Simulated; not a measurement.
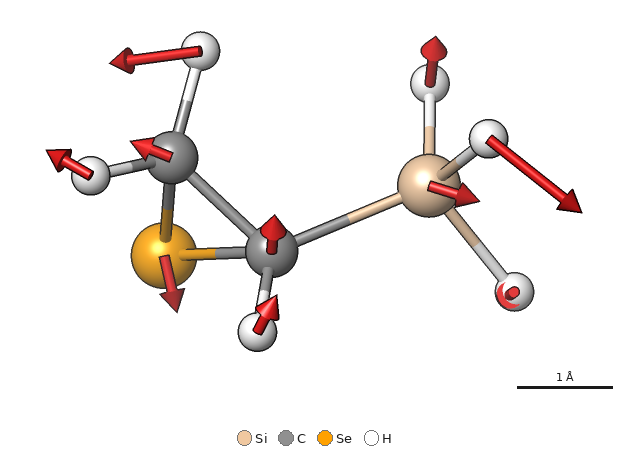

This is a relaxation of C2H6SeSi (coarse preliminary run). The starting structure is drawn; red arrows show the displacements, 5 times their true length. The two geometries are superimposed by the best rigid fit.

Style: ball-and-stick. Shown at a tilt.

The start comes from a force field.

Level of theory: RKS PBE-D4/def2-SVP. Set-up: force threshold 0.03 eV/Å; at most 200 steps.

Atoms of which element are displaced furthest, and by how much?

Hydrogen: up to 0.25 Å, against 0.13 Å for selenium.

What did the optimiser do to the structure, and how much energy did it gain?

An H atom moves most after the best rigid fit: 0.25 Å. By element the largest moves are H 0.25 Å, Se 0.13 Å, Si 0.12 Å, C 0.11 Å. Some distances before and after: C–Se 1.882 → 1.978 Å, C–Se 1.933 → 2.001 Å, C–H 1.170 → 1.103 Å, C–Si 1.823 → 1.889 Å. Bond angles that change, for instance: Si–C–C 113.9° → 121.1°, C–Si–H 113.9° → 108.1°, Si–C–H 121.3° → 117.2°. After 5 geometry steps the energy has fallen by 0.381 eV. Largest force component: 2.9 eV/Å at the start, 0.021 eV/Å at the end.

The run behind this (10 atoms in its input) took 11 s of wall time on 4 threads of Intel Xeon Platinum 8375C. The host was shared, and the program was a development build.
